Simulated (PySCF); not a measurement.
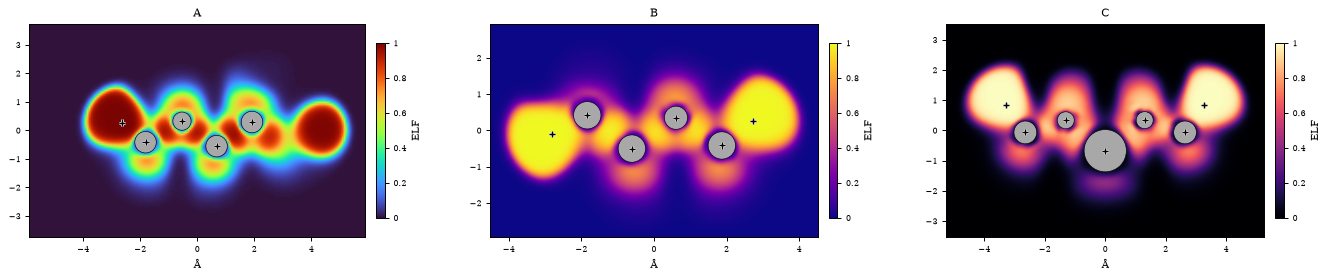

The electron localisation function of 3 systems, each on a plane through atoms (crosses mark nuclei in the plane; grey discs cover the cores).

Method: PBE0/pcSseg-1, SCF density, gas phase, non-relativistic in PySCF 2.14.0.

System 1: C3H8F2N (SMILES C[NH2+]CC(F)F) (charge +1), the plane of atoms N2, C3 and C4. Geometry: GFN2-xTB.

```csv
atom,x (Å),y (Å),z (Å)
C,-1.9033,-0.0335,-0.0484
N,-0.4904,-0.1924,-0.4446
C,0.4774,0.2533,0.5873
C,1.8952,0.0343,0.0442
F,2.0325,-1.2733,-0.2621
F,2.0133,0.7141,-1.1162
H,-2.1080,-0.6154,0.8484
H,-2.5589,-0.3774,-0.8462
H,-2.1191,1.0138,0.1552
H,-0.3096,0.3394,-1.3104
H,-0.2986,-1.1828,-0.6625
H,0.3422,-0.3307,1.5006
H,0.3276,1.3135,0.8037
H,2.6992,0.3365,0.7287
```

System 2: C2H8O2Si (Si(OMe)2H2), the plane of atoms O2, Si1 and O7. Geometry: PBE0-D3(BJ)/def2-SVP.

```yaml
atoms:
  - { symbol: Si, position_ang: [-0.2803, 0.0309, -0.1989] }
  - { symbol: O, position_ang: [-0.2152, 0.0366, 1.4495] }
  - { symbol: C, position_ang: [-1.3212, 0.0169, 2.3027] }
  - { symbol: H, position_ang: [-1.9545, 0.9157, 2.1869] }
  - { symbol: H, position_ang: [-0.9644, -0.0095, 3.3436] }
  - { symbol: H, position_ang: [-1.9582, -0.8729, 2.1426] }
  - { symbol: O, position_ang: [1.2964, -0.0237, -0.6800] }
  - { symbol: C, position_ang: [1.7448, -0.0556, -2.0023] }
  - { symbol: H, position_ang: [1.3735, -0.9422, -2.5494] }
  - { symbol: H, position_ang: [2.8443, -0.0982, -2.0012] }
  - { symbol: H, position_ang: [1.4426, 0.8451, -2.5687] }
  - { symbol: H, position_ang: [-0.9465, 1.2720, -0.7089] }
  - { symbol: H, position_ang: [-1.0309, -1.1673, -0.6937] }
```

System 3: C5H12N (charge +1), the plane of atoms N2, C1 and H7. Geometry: GFN2-xTB.

```xyz
18

C     2.5827    0.0177   -0.0330
N     1.2188   -0.5369   -0.1263
C     0.2732    0.2953   -0.9370
C    -1.1044   -0.3096   -0.8959
C    -1.9089   -0.1723    0.3689
C    -2.3034    0.5946   -0.8510
H     3.2184   -0.6300    0.5671
H     2.5510    1.0033    0.4270
H     3.0140    0.1103   -1.0278
H     0.8135   -0.6357    0.8145
H     1.2565   -1.4789   -0.5357
H     0.6554    0.3506   -1.9582
H     0.2614    1.3006   -0.5115
H    -1.2053   -1.2298   -1.4570
H    -2.5252   -1.0013    0.6768
H    -1.4848    0.3800    1.1948
H    -2.1381    1.6601   -0.8654
H    -3.1837    0.2883   -1.3914
```

> Match each panel to its system.

Panel A is system 3, C5H12N: the plane holds C, N and H. C–N (1.48 Å): the ELF peaks at about 0.95 between the atoms; localised, covalent bonding. Panel B is system 1, C3H8F2N: the plane holds C, N and H. C–N (1.48 Å): the ELF peaks at about 0.95 between the atoms: localised, covalent bonding. Panel C is system 2, C2H8O2Si: the plane holds Si, O, C and H. C–O (1.40 Å): the ELF peaks at about 0.90 between the atoms: a polar covalent bond.

Run times: 3 timed runs behind this (PBE0/pcSseg-1 NMR shielding; inputs of 13 to 18 atoms) took 15 to 22 s of wall time each, on one thread of Arm Neoverse V1. The hosts were shared, so the times are rough.
